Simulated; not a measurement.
**B3C: what a guessed cell relaxes into**

Where does this trial cell of B3C go when cell and atoms are let free?

Computed with an electronic-structure code (DFT PBE, scalar-relativistic, plane waves, PAW, unless a step's input says otherwise).

### Step 1. The system as given

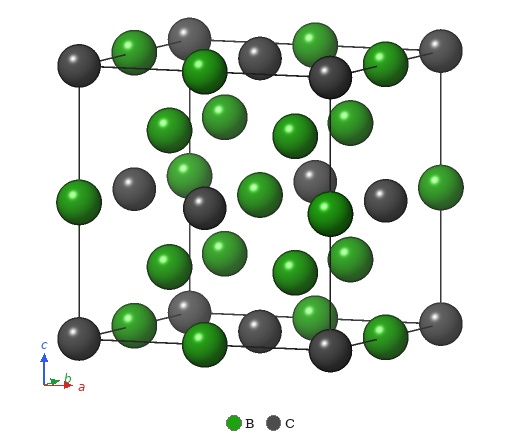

The starting structure, seen slightly off an axis (boron green, carbon dark grey). Atoms on the faces are drawn again on the opposite ones. The cell drawn here is the conventional one.

As a file:

```cif
data_structure
_symmetry_space_group_name_H-M 'Fm-3m'
_symmetry_Int_Tables_number 225
_cell_length_a 5.2565
_cell_length_b 5.2565
_cell_length_c 5.2565
_cell_angle_alpha 90.000
_cell_angle_beta 90.000
_cell_angle_gamma 90.000
_cell_volume 145.24
loop_
_atom_site_label
_atom_site_type_symbol
_atom_site_symmetry_multiplicity
_atom_site_Wyckoff_symbol
_atom_site_fract_x
_atom_site_fract_y
_atom_site_fract_z
_atom_site_occupancy
B1 B 8 c 0.25000 0.25000 0.75000 1
B2 B 4 b 0.50000 0.00000 0.00000 1
C1 C 4 a 0.00000 0.00000 0.00000 1
```

Recipe of the guess: random cell by space group and Wyckoff sites (Fm-3m, No. 225). The dimensions are guesses.

### Step 2. Probe: one point on a coarse mesh

Contents of input.yaml:

```yaml
crystal:
  lattice:
    - [0.0, 2.62826269, 2.62826269]
    - [2.62826269, 0.0, 2.62826269]
    - [2.62826269, 2.62826269, 0.0]
  atoms:
    - { symbol: B, position: [0.75, 0.75, 0.75] }
    - { symbol: B, position: [0.25, 0.25, 0.25] }
    - { symbol: B, position: [0.5, 0.5, 0.5] }
    - { symbol: C, position: [0.0, 0.0, 0.0] }
basis:
  ecutwfc: 420
kpoints:
  mp_grid: { grid: [6, 6, 6] }
hamiltonian:
  xc: pbe
scf:
  occupations: { method: gaussian, width: 0.1 }
  lower_state_search: "off"
output:
  forces: true
  stress: true
  eigenvalues: true
```

Launch:

```sh
> dft run input.yaml --threads 1 --pin off --max-ram 2560MiB --backend cpu --events-out ev --progress --plain --runs-dir out
```

The log of the run, shortened:

```text
Warning: RAYON_NUM_THREADS=1 ignored (pool sized by the plan → 1); use --threads N
[...]
Pseudopotentials: kind: paw
Pseudopotential: B, paw, valence charge 3, recommended cutoff 420 eV (normal), B.paw
Pseudopotential: C, paw, valence charge 4, recommended cutoff 420 eV (normal), C.paw
Functional definition: PBE
[...]
Crystal: 4 atoms, lattice volume = 36.311 Å³
Basis set: ecut = 420 eV, 725 PW (Γ), exchange–correlation on 50×50×50 points (8 copies of the dense FFT grid, shifted against one another)
Bands: 11, of which v1, the nominal top of the filled ones, is band 7 counted from 1 (6 counted from 0)
Symmetry: 48 space group operations
Space group: Fm-3m (ITA 225), of the structure as read, at distance tolerance 3.3e-5 Å
[...]
SCF converged after 6 iterations
Free energy (F): -707.620366 eV
[...]
E sigma→0 (E₀):  -707.612859 eV
Entropy (-TS):   -0.015013 eV (-3.753 meV/atom)
Fermi energy:    7.630837 eV
[...]
--- Forces (eV/Å), atoms counted from 1 ---
  atom   1  B      0.00000000     0.00000000     0.00000000
  atom   2  B     -0.00000000    -0.00000000     0.00000000
  atom   3  B      0.00000000    -0.00000000    -0.00000000
  atom   4  C     -0.00000000    -0.00000000    -0.00000000
[...]
--- Stress (GPa, compression-positive) ---
      -35.091480      -0.000000      -0.000000
        0.000000     -35.091480       0.000000
       -0.000000      -0.000000     -35.091480
  P = ⅓ Tr σ = -35.0915 GPa (-350.915 kbar)
--- Band table (eV; the first three rows and the last of 16) ---
  k-point 0: bands = ["-7.0598", "3.8818", "5.8546", "5.8546", "5.8546", "7.0033", "7.0033", "7.0033", "7.8866", "8.3610", "8.3610"]
[...]
```

It took 0.56 s on 1 thread of Arm Neoverse V2, shared host; peak memory 0.25 GiB.

The probe gives pressure -35.1 GPa, largest force 0.00 eV/Å, gap on this mesh none (metal). A guess like this is first relaxed loosely on the coarse mesh.

### Step 3. Spin check on a coarse mesh

input.yaml: that of step 2 with these lines changed.

```diff
@@ -9,3 +9,3 @@
     - { symbol: B, position: [0.5, 0.5, 0.5] }
-    - { symbol: C, position: [0.0, 0.0, 0.0] }
+    - { symbol: C, position: [0.0, 0.0, 0.0], spin: 1.0 }
 basis:
@@ -23 +23,4 @@
   eigenvalues: true
+  populations: true
+magnetization:
+  spin_polarized: true
```

Launch:

```sh
> dft run input.yaml --threads 1 --pin off --max-ram 2560MiB --backend cpu --events-out ev --progress --plain --runs-dir out
```

The log of the run, shortened:

```text
[...]
SCF converged after 19 iterations
Magnetization: -0.0000 μB (6.5000 up, 6.5000 down)
Absolute magnetization: 0.0000 μB (∫|ρ↑−ρ↓|, with the PAW one-centre terms)
Spin contamination: 0.0000 ħ² per cell (⟨S²⟩ above its minimum at these occupations)
[...]
  P = ⅓ Tr σ = -35.0915 GPa (-350.915 kbar)
--- Band table (eV; the first three rows and the last of 32) ---
  k-point 0 ↑: bands = ["-7.0598", "3.8818", "5.8546", "5.8546", "5.8546", "7.0033", "7.0033", "7.0033", "7.8866", "8.3610", "8.3610"]
[...]
--- Löwdin populations: 4 sites ---
  site symbol       q [e]    m [muB]
     0      B      2.9061    -0.0000
     1      B      2.9061    -0.0000
     2      B      3.0170    -0.0000
     3      C      4.1062    -0.0000
  spilling = 0.004968 (of n_electrons = 13.000000)
```

Wall time 2.1 s (1 thread of Arm Neoverse V2, shared host); peak memory 0.25 GiB.

Per atom:

| atom | Löwdin electrons |
| --- | --- |
| B1 | 2.91 |
| B2 | 2.91 |
| B3 | 3.02 |
| C4 | 4.11 |

The same cell is solved with trial moments on C. The largest site moment that stays is 0.00 μB and the cell's total 0.00 μB. The workflow keeps spin only above 0.25 μB on a site, so the next run goes without spin.

(Part 1 of 3 ends here.)
